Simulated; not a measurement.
## Electronic structure of C2H6AlClO (SMILES C[CH2][Al]([OH])[Cl]) in real space

```xyz
11

C    -0.7158   -0.1983   -1.5119
C    -0.0789   -0.7575   -0.2409
Al    0.4973    0.5496    1.0732
O     1.2226    0.0464    2.5138
Cl    0.2433    2.6163    0.7543
H    -0.0307    0.4590   -2.0526
H    -1.6082    0.3923   -1.2915
H    -1.0131   -0.9964   -2.1981
H     0.7941   -1.3753   -0.4853
H    -0.7682   -1.4429    0.2677
H     1.5231    0.6498    3.1916
```

Geometry: PBE0-D4/def2-TZVP.

Computed with an electronic-structure code, RKS PBE0-D4/def2-TZVPP.

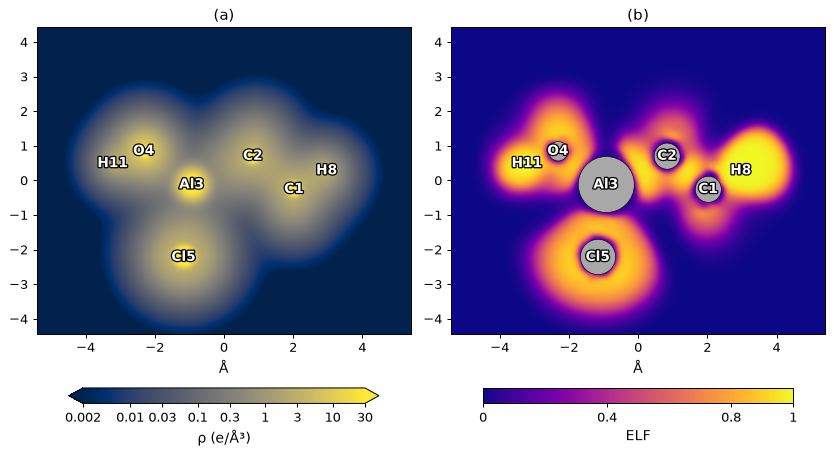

Figure 1. (a) total electron density; (b) ELF on the plane of atoms O4, Al3 and Cl5. Grey discs cover the atomic cores in the ELF map.

Describe what can be read from this map.

The section cuts through C, Al, O, Cl and H sites.
C–C (1.53 Å): ρ at the midpoint is about 1.6 e/Å³; the ELF peaks at about 0.95 between the atoms: localised, covalent bonding.
Al–O (1.69 Å): ρ is about 0.93 e/Å³ halfway; the ELF peaks at about 0.85 in the valence shell of O, 0.6 Å from its nucleus, and is about 0.40 at the midpoint.
C–Al (1.94 Å): ρ is about 0.75 e/Å³ halfway; the ELF peaks at about 0.95 between the atoms, as expected for a shared but strongly polarised pair.
Al–Cl (2.11 Å): the density is about 0.73 e/Å³ at the midpoint; the ELF peaks at about 0.85 in the valence shell of Cl, 0.8 Å from its nucleus, and is about 0.80 at the midpoint.
O–H (0.96 Å): ρ at the midpoint is about 3.8 e/Å³; the ELF climbs to about 1 towards the hydrogen, as it does in any bond to H: an ordinary covalent bond to hydrogen.
The ELF also peaks beside Cl5 and O4, away from the bonds: lone-pair regions.

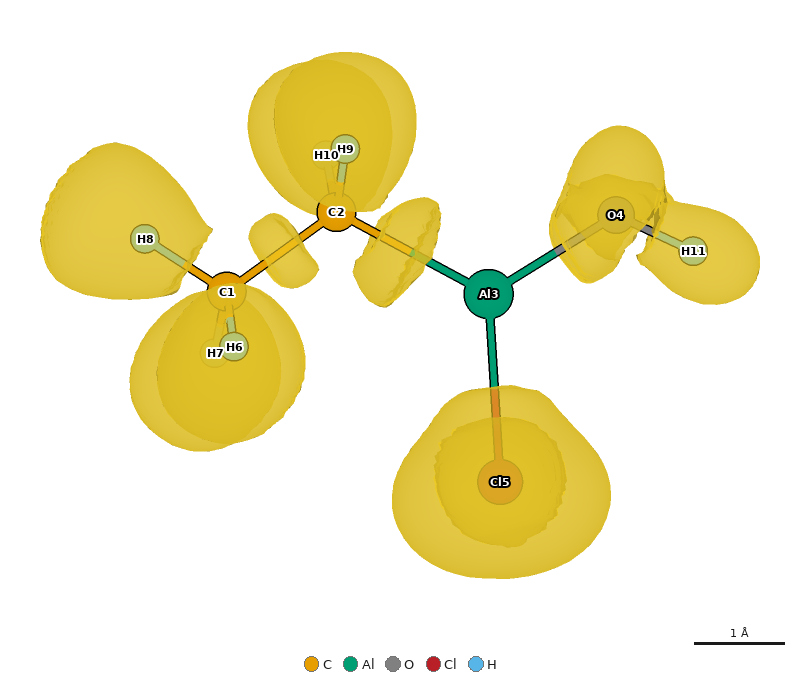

Figure 2. Isosurface of the electron localisation function at 0.8 (yellow), seen across its widest extent. Core shells and regions of very low density are left out.

What do the ELF domains correspond to?

At this value the surface marks out one region between bonded Al–C atoms (shared pairs), one region between bonded C–C atoms (shared pairs), five regions around hydrogen nuclei, one region on Cl in which the atom's valence shell and bonds are merged and one joined region spread over several atoms (H, O), in which their bonds and any lone pairs are merged.

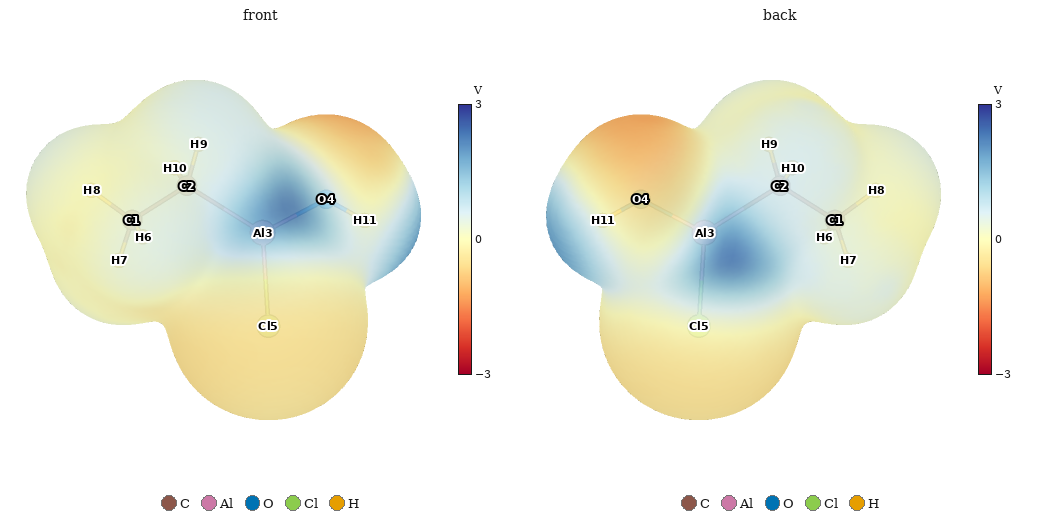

Figure 3. The electrostatic potential painted on the density surface at 0.001 e/bohr³, seen from the front and from behind; the colour scale runs from red (negative) to blue (positive).

Where is the surface potential most negative and most positive?

The most negative region (about −1.2 V) lies over O4, the most positive (about +2.2 V) over Al3. O4 is a likely acceptor of a hydrogen bond.

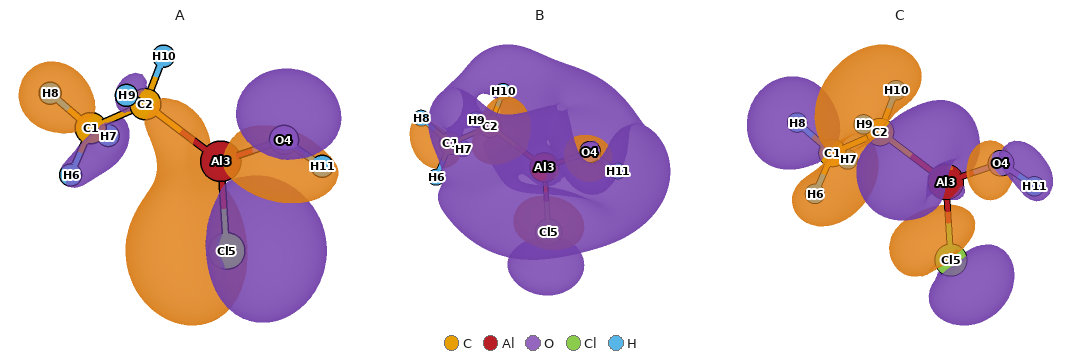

Figure 4. Three frontier orbitals at ±0.05 Å⁻³ᐟ² (orange and purple are the two phases), in no order.

Order the three orbitals by energy and name them.

A is the HOMO−1 (−9.03 eV). By Hirshfeld shares it lies mainly on Cl5 (about 70 %) and O4 (about 15 %); largely a lone pair of Cl5. C is the HOMO (−8.13 eV). Its weight (Hirshfeld) is mainly on C2 (about 40 %), Al3 (about 20 %), Cl5 (about 10 %), C1 (about 10 %) and H8 (about 5 %). B is the LUMO (−0.25 eV). By Hirshfeld shares it lies mainly on Al3 (about 50 %), Cl5 (about 15 %), C2 (about 10 %), O4 (about 10 %) and H11 (about 5 %).

What is the HOMO–LUMO gap?

7.88 eV between the orbital energies.

A run of the PBE0-D4/def2-TZVPP single point behind this (11 atoms in its input) took 3 s (wall time) on 4 threads of Arm Neoverse V2. Command: `dft run in.yaml --threads 4 --pin off --events-out ev --progress --plain --max-ram 10444MiB`. The host was shared with other jobs. The program was a development build.
